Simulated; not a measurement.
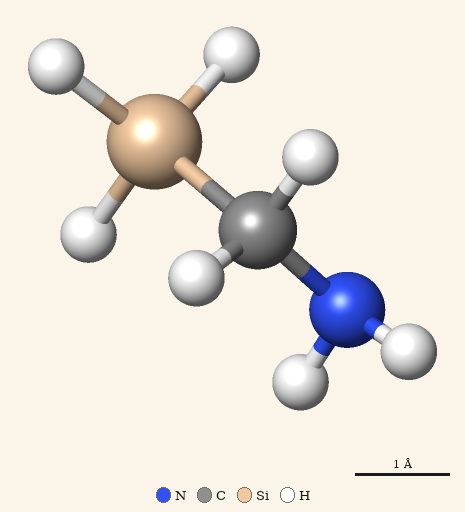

CH₇NSi, before the relaxation. A ball-and-stick model, seen from a free direction.

The start comes from PBE-D4/def2-SVP.

Theory: RKS PBE0-D4/def2-TZVP.

The input:
```yaml
crystal:
  periodic: [false, false, false]
  atoms:
    - {symbol: N, position_ang: [-1.322831, 0.520583, -0.525118]}
    - {symbol: C, position_ang: [0.133754, 0.575914, -0.391384]}
    - {symbol: Si, position_ang: [0.725308, -0.753389, 0.839550]}
    - {symbol: H, position_ang: [-1.599878, -0.346117, -1.003597]}
    - {symbol: H, position_ang: [-1.662117, 1.288293, -1.119393]}
    - {symbol: H, position_ang: [0.423356, 1.556384, 0.048138]}
    - {symbol: H, position_ang: [0.726234, 0.487049, -1.340580]}
    - {symbol: H, position_ang: [0.259210, -2.109810, 0.374139]}
    - {symbol: H, position_ang: [0.168623, -0.502157, 2.212976]}
    - {symbol: H, position_ang: [2.231342, -0.767749, 0.908168]}
basis:
  gaussian: {orbitals: def2-TZVP}
hamiltonian: {xc: pbe0, dispersion: d4}
relax: {f_tol: 0.005, max_steps: 150}
```

Run as
```bash
dft run in.yaml --threads 2 --pin off --events-out ev --progress --plain --max-ram 4352MiB
```

### What does the optimiser find from here?

H4 moves most after the best rigid fit: 0.067 Å. By element the largest moves are H 0.067 Å, N 0.022 Å, C 0.019 Å, Si 0.016 Å. Among the contacts that change: C2–Si3 1.906 → 1.883 Å, C2–H7 1.122 → 1.102 Å, Si3–H10 1.508 → 1.489 Å, Si3–H9 1.503 → 1.485 Å. The energy falls by 3.80 kJ/mol in 6 accepted moves (7 points after the start). The largest force component goes from 0.76 to 0.0022 eV/Å. The line search rejected the trial step at point 4 of the run, counted from 0. The run took 18 s on 2 threads of Arm Neoverse V2 (shared host).

History of the run:

| step | E − E(0), kJ/mol | largest force component, eV/Å | note |
| --- | --- | --- | --- |
| 0 | 0.00 | 0.7617 |  |
| 1 | -3.33 | 0.3054 |  |
| 2 | -3.74 | 0.0385 |  |
| 3 | -3.78 | 0.0250 |  |
| 4 | -3.78 | 0.0406 | rejected |
| 5 | -3.79 | 0.0146 |  |
| 6 | -3.80 | 0.0081 |  |
| 7 | -3.80 | 0.0022 |  |

Final geometry:

```xyz
10

N    -1.3044    0.5233   -0.5371
C     0.1436    0.5833   -0.3763
Si    0.7172   -0.7467    0.8275
H    -1.5868   -0.3613   -0.9393
H    -1.6363    1.2516   -1.1568
H     0.4097    1.5503    0.0643
H     0.7197    0.5029   -1.3121
H     0.2372   -2.0775    0.3587
H     0.1784   -0.5015    2.1896
H     2.2047   -0.7755    0.8844
```

The end point in the same view:

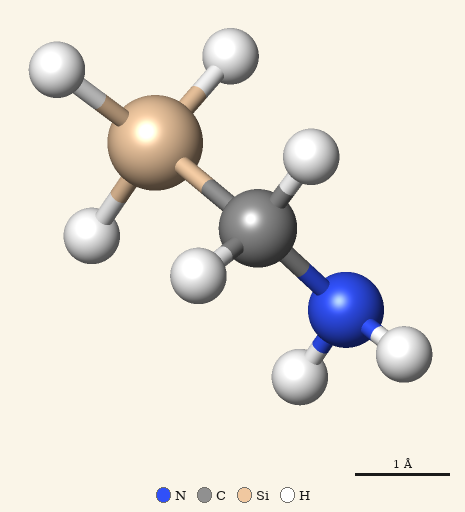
